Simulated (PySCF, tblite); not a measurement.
# CH₁₀B₂SSi: geometry, infrared bands and NMR shifts

Aim: predict the infrared bands and NMR shifts of CH₁₀B₂SSi (`B[BH2-][S@+](C)[SiH3]`).

Programs: tblite 0.8.0 and PySCF 2.14.0, with density-fitted response routines of our own. Each step states its level of theory. These are calculated values for one molecule in the gas phase, unless marked as measured. Atoms are numbered from 0 throughout.

## Step 1: The starting structure

15 atoms, charge 0, multiplicity 1; geometry from: force field or distance geometry start.

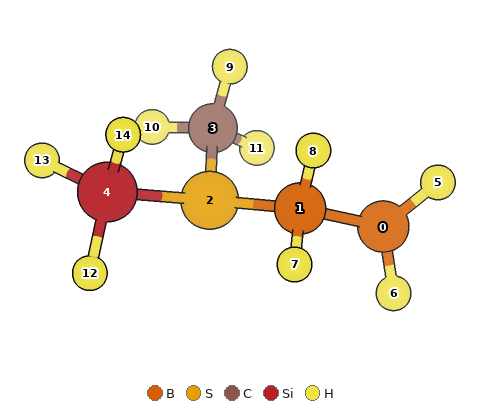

The starting geometry (boron orange, sulfur amber, carbon brown, silicon red, hydrogen yellow), atoms numbered.

## Step 2: Relaxing the molecule with GFN2-xTB

The job: settings as JSON, then the geometry in Å.

```
{"job": {"kind": "relax", "xc": "GFN2-xTB", "basis": "xTB"}, "charge": 0, "multiplicity": 1}
B      2.509600     0.271600    -0.374500
B      1.163900    -0.678900    -0.052000
S     -0.412100     0.148400    -0.401200
C     -0.655700     1.691400     0.415900
Si    -2.019200    -1.187900    -0.195000
H      3.291600     0.394900     0.500600
H      2.838900     0.355300    -1.502100
H      1.283100    -1.630900    -0.762000
H      1.267800    -1.073300     1.078800
H     -0.525200     1.624900     1.527100
H     -1.686200     2.039400     0.165000
H      0.062700     2.428900     0.008000
H     -2.042900    -2.033600    -1.396200
H     -3.236300    -0.398000    -0.063500
H     -1.844500    -1.944400     1.029200
```

Launch:

```console
OMP_NUM_THREADS=1 python probes_run.py task.json out
```

This one command runs all jobs of the session in turn.

Log:

```text
step      E/eV     max force
  0    -398.08036    2.462
  1    -398.32167    1.534
  2    -398.51152    0.812
  3    -398.58396    0.849
  4    -398.66283    0.546
  5    -398.70163    0.489
  6    -398.73903    0.543
  7    -398.77155    0.445
  8    -398.79737    0.301
  9    -398.81446    0.317
 10    -398.82636    0.283
 11    -398.83476    0.238
 12    -398.84257    0.227
 13    -398.85178    0.243
 14    -398.86387    0.319
 15    -398.87966    0.341
 16    -398.89818    0.347
 17    -398.91678    0.358
 18    -398.93356    0.297
 19    -398.94598    0.273
 20    -398.95438    0.192
 21    -398.96109    0.202
 22    -398.96605    0.189
 23    -398.96987    0.172
 24    -398.97322    0.143
 25    -398.97651    0.165
 26    -398.98006    0.143
 27    -398.98353    0.149
 28    -398.98601    0.118
 29    -398.98747    0.086
 30    -398.98871    0.090
 31    -398.99044    0.123
 32    -398.99315    0.212
 33    -398.99692    0.249
 34    -399.00088    0.199
 35    -399.00426    0.126
 36    -399.00672    0.131
 37    -399.00927    0.177
 38    -399.01202    0.182
 39    -399.01448    0.101
 40    -399.01588    0.096
 41    -399.01734    0.103
 42    -399.01930    0.152
 43    -399.02244    0.168
 44    -399.02525    0.148
 45    -399.02742    0.110
 46    -399.02881    0.126
 47    -399.03019    0.125
 48    -399.03145    0.084
 49    -399.03260    0.088
 50    -399.03340    0.086
 51    -399.03465    0.123
 52    -399.03566    0.110
 53    -399.03642    0.067
 54    -399.03691    0.065
 55    -399.03737    0.057
 56    -399.03783    0.055
 57    -399.03826    0.056
 58    -399.03875    0.074
 59    -399.03934    0.091
 60    -399.03989    0.083
 61    -399.04057    0.058
 62    -399.04099    0.035
 63    -399.04116    0.033
 64    -399.04135    0.039
 65    -399.04152    0.038
 66    -399.04166    0.030
 67    -399.04178    0.029
 68    -399.04192    0.029
 69    -399.04206    0.030
 70    -399.04219    0.026
 71    -399.04229    0.020
 72    -399.04235    0.018
 73    -399.04241    0.024
 74    -399.04250    0.028
 75    -399.04263    0.028
 76    -399.04281    0.043
 77    -399.04301    0.044
 78    -399.04320    0.032
 79    -399.04337    0.031
 80    -399.04352    0.028
 81    -399.04366    0.036
 82    -399.04381    0.039
 83    -399.04396    0.027
 84    -399.04409    0.027
 85    -399.04421    0.030
 86    -399.04435    0.038
 87    -399.04455    0.050
 88    -399.04481    0.036
 89    -399.04505    0.033
 90    -399.04521    0.032
 91    -399.04532    0.028
 92    -399.04543    0.032
 93    -399.04552    0.024
 94    -399.04558    0.015
 95    -399.04560    0.012
 96    -399.04563    0.013
 97    -399.04567    0.019
 98    -399.04575    0.021
 99    -399.04586    0.017
100    -399.04595    0.018
101    -399.04603    0.018
102    -399.04609    0.020
103    -399.04616    0.021
104    -399.04627    0.023
105    -399.04647    0.030
106    -399.04672    0.034
107    -399.04698    0.034
108    -399.04718    0.031
109    -399.04726    0.024
110    -399.04735    0.027
111    -399.04740    0.034
112    -399.04754    0.039
113    -399.04765    0.039
114    -399.04780    0.042
115    -399.04797    0.038
116    -399.04815    0.030
117    -399.04826    0.026
118    -399.04838    0.020
119    -399.04846    0.015
120    -399.04849    0.009
```

The steps of the relaxation: (not every step is listed)

| step | energy from step 0 (eV) | largest force (eV/Å) |
| --- | --- | --- |
| 0 | 0.0000 | 2.4623 |
| 1 | -0.2413 | 1.5341 |
| 2 | -0.4312 | 0.8116 |
| 3 | -0.5036 | 0.8492 |
| 4 | -0.5825 | 0.5461 |
| 5 | -0.6213 | 0.4887 |
| 6 | -0.6587 | 0.5428 |
| 7 | -0.6912 | 0.4449 |
| 8 | -0.7170 | 0.3011 |
| 18 | -0.8532 | 0.2971 |
| 28 | -0.9057 | 0.1179 |
| 38 | -0.9317 | 0.1816 |
| 48 | -0.9511 | 0.0839 |
| 58 | -0.9584 | 0.0744 |
| 68 | -0.9616 | 0.0287 |
| 78 | -0.9628 | 0.0322 |
| 88 | -0.9644 | 0.0355 |
| 98 | -0.9654 | 0.0212 |
| 108 | -0.9668 | 0.0314 |
| 115 | -0.9676 | 0.0384 |
| 116 | -0.9678 | 0.0304 |
| 117 | -0.9679 | 0.0262 |
| 118 | -0.9680 | 0.0200 |
| 119 | -0.9681 | 0.0150 |
| 120 | -0.9681 | 0.0093 |

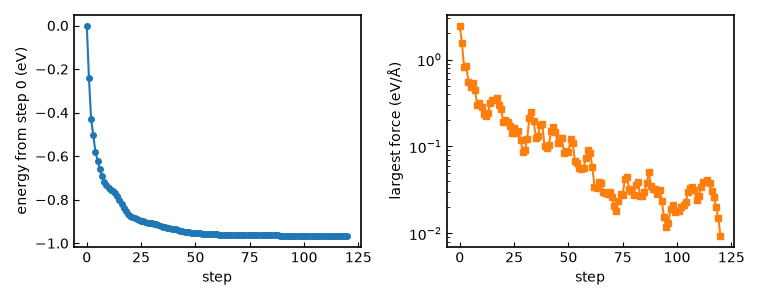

Energy and largest force along the relaxation.

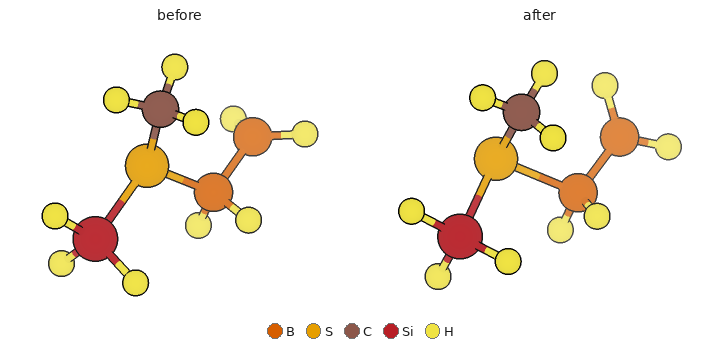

The geometry before (left) and after (right).

Distances of close pairs at the start and the end, largest changes first:

| bond | before (Å) | after (Å) | change (Å) |
| --- | --- | --- | --- |
| B1–S2 | 1.814 | 2.074 | +0.260 |
| S2–Si4 | 2.100 | 2.185 | +0.085 |
| S2–C3 | 1.763 | 1.821 | +0.058 |
| C3–H9 | 1.121 | 1.085 | -0.035 |
| C3–H10 | 1.116 | 1.085 | -0.031 |
| C3–H11 | 1.107 | 1.085 | -0.022 |
| B0–B1 | 1.679 | 1.658 | -0.021 |
| Si4–H12 | 1.469 | 1.452 | -0.017 |

The final coordinates are the input of the step that follows.

## Step 3: Harmonic vibrations with GFN2-xTB

The job: settings as JSON, then the geometry in Å.

```
{"job": {"kind": "ir", "xc": "GFN2-xTB", "basis": "xTB"}, "charge": 0, "multiplicity": 1}
B      2.556971     0.244503    -0.309269
B      1.241983    -0.745750    -0.110719
S     -0.454734     0.177865    -0.866219
C     -0.636229     1.559069     0.305820
Si    -2.032139    -1.142646    -0.128844
H      3.617816    -0.091015     0.074714
H      2.538028     1.317159    -0.802430
H      1.233829    -1.752071    -0.749955
H      0.902949    -0.958017     1.017179
H     -0.542838     1.192205     1.323106
H     -1.597111     2.040014     0.152812
H      0.169835     2.254050     0.095147
H     -1.967109    -2.287166    -1.019978
H     -3.260206    -0.364586    -0.278698
H     -1.775459    -1.435626     1.275422
```

Log:

```text
mode    cm-1     km/mol
  1      56.2      1.19
  2      83.5      0.22
  3     109.7      1.05
  4     126.6      0.16
  5     160.1      3.12
  6     185.7      0.43
  7     215.7      0.17
  8     226.9      2.77
  9     313.1     32.74
 10     437.5      4.21
 11     466.1     40.39
 12     527.5     31.00
 13     543.8     33.56
 14     681.0      3.98
 15     712.8    137.24
 16     722.3     42.99
 17     750.5    356.07
 18     766.9    229.51
 19     805.7     74.78
 20     832.2     10.65
 21     897.6     89.87
 22     951.5      1.51
 23     952.6     11.77
 24    1005.6    202.28
 25    1190.5     29.39
 26    1218.2     67.51
 27    1316.8      0.18
 28    1439.0      4.70
 29    1452.5      9.04
 30    2288.7    222.43
 31    2322.6    111.09
 32    2374.2    118.10
 33    2384.8    265.89
 34    2442.2    146.91
 35    2543.7    159.05
 36    2585.9    233.84
 37    3033.4      3.20
 38    3044.9      6.44
 39    3061.1      0.25
```

The strongest bands and the atoms that carry them (share of the mass-weighted mode):

| cm⁻¹ | km/mol | atoms |
| --- | --- | --- |
| 750 | 356.1 | H13 35 %, H12 33 %, H14 15 % |
| 767 | 229.5 | H14 47 %, H13 46 % |
| 1006 | 202.3 | H8 52 %, H7 26 %, B1 16 % |
| 2289 | 222.4 | H13 94 % |
| 2385 | 265.9 | H8 82 % |
| 2442 | 146.9 | H7 89 % |
| 2544 | 159.1 | H6 92 % |
| 2586 | 233.8 | H5 92 % |

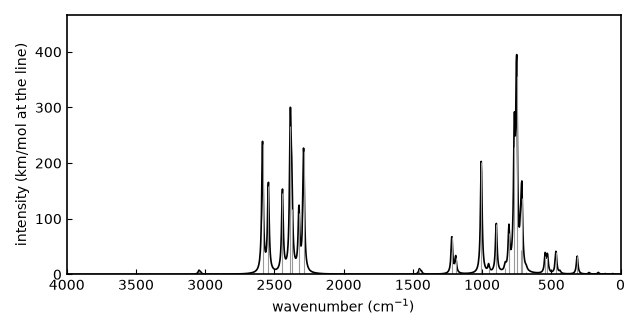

The infrared spectrum from these modes, unscaled. Lines are broadened to a width of 14 cm⁻¹ (Lorentzian).

## Step 4: Nuclear shieldings: PBE0/pcSseg-1

The job, as its differences from that of step 3:

```diff
@@ -1,2 +1,2 @@
-{"job": {"kind": "ir", "xc": "GFN2-xTB", "basis": "xTB"}, "charge": 0, "multiplicity": 1}
+{"job": {"kind": "nmr", "xc": "PBE0", "basis": "pcSseg-1"}, "charge": 0, "multiplicity": 1}
 B      2.556971     0.244503    -0.309269
```

Level: GIAO PBE0/pcSseg-1 NMR shielding, non-relativistic, gas phase.

Log:

```text
coarse grid: 12712 points
cycle   1  E = -780.9452402694  dE =  4.923e-02  |g| = 3.662e-01  |ddm| = 3.258e+00
cycle   2  E = -780.9459558887  dE = -7.156e-04  |g| = 3.697e-01  |ddm| = 1.030e+00
cycle   3  E = -780.9938618109  dE = -4.791e-02  |g| = 3.487e-02  |ddm| = 5.469e-01
cycle   4  E = -780.9942029056  dE = -3.411e-04  |g| = 1.107e-02  |ddm| = 6.140e-02
cycle   5  E = -780.9942374728  dE = -3.457e-05  |g| = 3.614e-03  |ddm| = 1.963e-02
cycle   6  E = -780.9942408647  dE = -3.392e-06  |g| = 1.047e-03  |ddm| = 4.496e-03
final grid: 111016 points
cycle   7  E = -781.0235462028  dE = -3.154e-05  |g| = 6.336e-03  |ddm| = 2.534e-02
cycle   8  E = -781.0235433926  dE =  2.810e-06  |g| = 7.157e-03  |ddm| = 1.276e-02
cycle   9  E = -781.0235572859  dE = -1.389e-05  |g| = 6.059e-04  |ddm| = 7.229e-03
cycle  10  E = -781.0235573984  dE = -1.125e-07  |g| = 1.192e-04  |ddm| = 8.951e-04
cycle  11  E = -781.0235574020  dE = -3.567e-09  |g| = 5.370e-05  |ddm| = 1.977e-04
cycle  12  E = -781.0235574029  dE = -9.077e-10  |g| = 6.206e-06  |ddm| = 7.376e-05
converged SCF energy = -781.0235574029

GIAO shielding tensors (ppm)
atom      isotropic    diamagn.    paramagn.     s11        s22        s33       span
  0 B      -11.385     192.881    -204.266   -151.581    -25.597    143.024    294.606
  1 B      107.838     194.647     -86.809     82.959    101.976    138.578     55.619
  2 S      649.153    1059.607    -410.454    554.926    620.717    771.817    216.890
  3 C      163.197     253.662     -90.465    143.842    156.441    189.309     45.467
  4 Si     386.819     880.005    -493.186    328.017    382.125    450.315    122.298
  5 H       21.430      30.029      -8.599      9.525     26.228     28.537     19.012
  6 H       21.587      29.779      -8.192      7.058     27.848     29.855     22.798
  7 H       28.338      31.179      -2.841     24.700     25.300     35.016     10.316
  8 H       28.824      31.760      -2.936     24.491     26.165     35.815     11.324
  9 H       30.148      31.978      -1.830     25.474     28.351     36.619     11.145
 10 H       29.666      30.594      -0.928     24.392     26.889     37.715     13.323
 11 H       28.945      30.965      -2.020     23.385     26.282     37.170     13.785
 12 H       27.183      29.279      -2.096     23.632     24.900     33.017      9.385
 13 H       27.202      29.213      -2.011     23.068     25.456     33.081     10.013
 14 H       27.443      29.437      -1.994     24.099     26.037     32.192      8.094
```

Wall time 11 s (1 thread of Intel Xeon 6975P-C, shared host); peak memory 0.71 GiB.

The references, computed at this level on geometries of the same kind, shield at (ppm): 1H TMS 31.72, 13C TMS 186.9, 29Si TMS 349.2, 11B BF3·OEt2 100.1, 33S CS2 504. Their shielding less the atom's gives the shift. The references are single molecules in the gas phase. Atoms listed in one row are averaged.

| atoms | environment | σ (ppm) | δ (ppm) | δ scaled to CDCl3 |
| --- | --- | --- | --- | --- |
| C3 | methyl carbon bonded to S | 163.2 | 23.7 | 16.8 |
| H5, H6 | hydrogen on a boron bonded to B | 21.51 | 10.21 | – |
| H12, H13, H14 | hydrogen on a silicon bonded to S | 27.28 | 4.44 | – |
| H7 | hydrogen on a boron bonded to B, S | 28.34 | 3.38 | – |
| H8 | hydrogen on a boron bonded to B, S | 28.82 | 2.89 | – |
| H9, H10, H11 | hydrogen on a methyl carbon bonded to S | 29.59 | 2.13 | 2.11 |
| B0 | boron bonded to B, 2 H | -11.4 | 111.5 | – |
| B1 | boron bonded to B, S, 2 H | 107.8 | -7.8 | – |
| S2 | sulfur bonded to C, B, Si | 649 | -145 | – |
| Si4 | silicon bonded to S, 3 H | 386.8 | -37.7 | – |

The scaled column applies a straight-line fit of computed shieldings to shifts measured in CDCl3, with any fitted terms for Cl, Br or S neighbours (root-mean-square error 0.16 ppm for H, 1.9 ppm for C).

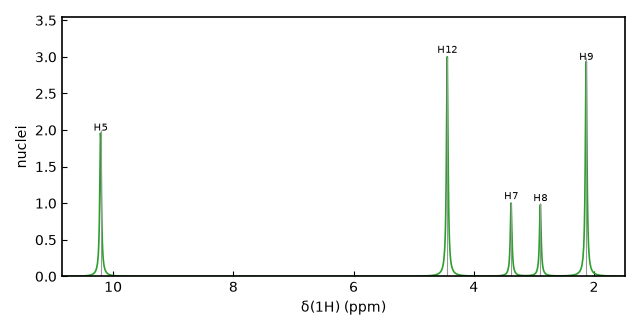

1H lines at the computed shifts, without couplings. Lines are broadened to a width of 0.03 ppm (Lorentzian).

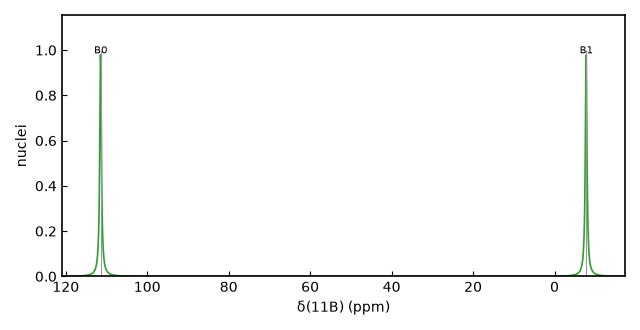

11B lines at the computed shifts, without couplings. Lines are broadened to a width of 0.48 ppm (Lorentzian).

Charges from the same density, by scheme (e):

| atoms | Mulliken | IAO | Hirshfeld | ESP fit |
| --- | --- | --- | --- | --- |
| B0 | 0.00 | -0.07 | 0.06 | 0.29 |
| B1 | -0.32 | -0.47 | -0.13 | -0.11 |
| S2 | -0.21 | 0.20 | 0.13 | -0.04 |
| C3 | -0.38 | -0.50 | -0.10 | -0.55 |
| Si4 | 0.49 | 0.56 | 0.34 | 0.30 |

IAO charges:

B0 -0.07; B1 -0.47; S2 0.20; C3 -0.50; Si4 0.56; H5 0.02; H6 0.00; H7 0.03; H8 0.01; H9 0.16; H10 0.17; H11 0.18; H12 -0.08; H13 -0.11; H14 -0.09

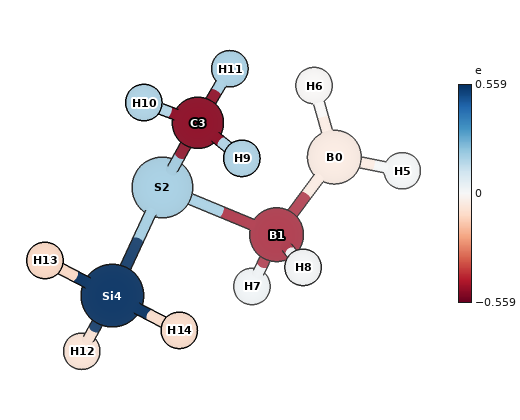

IAO charges, as colours on the atoms.

Mayer bond orders: B0–B1 1.07, B1–S2 0.53, S2–C3 0.97, S2–Si4 0.83.

## Step 5: What came out

| quantity | value |
| --- | --- |
| strongest single infrared mode (GFN2-xTB) | 750 cm⁻¹, 356 km/mol |
| zero-point energy (GFN2-xTB) | 64.7 kcal/mol |
| 13C shifts against TMS (PBE0/pcSseg-1) | 23.7 ppm |
| 1H shifts against TMS (PBE0/pcSseg-1, means over atoms taken as alike) | 10.21, 4.44, 3.38, 2.89, 2.13 ppm |
| 11B shifts against BF3·OEt2 (PBE0/pcSseg-1) | 111.5, -7.8 ppm |
| 33S shifts against CS2 (PBE0/pcSseg-1) | -145 ppm |
| 29Si shifts against TMS (PBE0/pcSseg-1) | -37.7 ppm |

Relaxing lowered the energy by 0.968 eV in 120 steps; the close pair that moved most is B1–S2, from 1.814 to 2.074 Å. No mode is imaginary among the 39: a minimum at this level. The strongest single mode, at 750 cm⁻¹, is carried by H13, H12, H14. Unscaled tight-binding wavenumbers are off by several per cent, some by more. Its intensities can rank the bands wrongly. At PBE0/pcSseg-1: The largest span, 295 ppm, is at B0, where the paramagnetic term is -204 ppm.
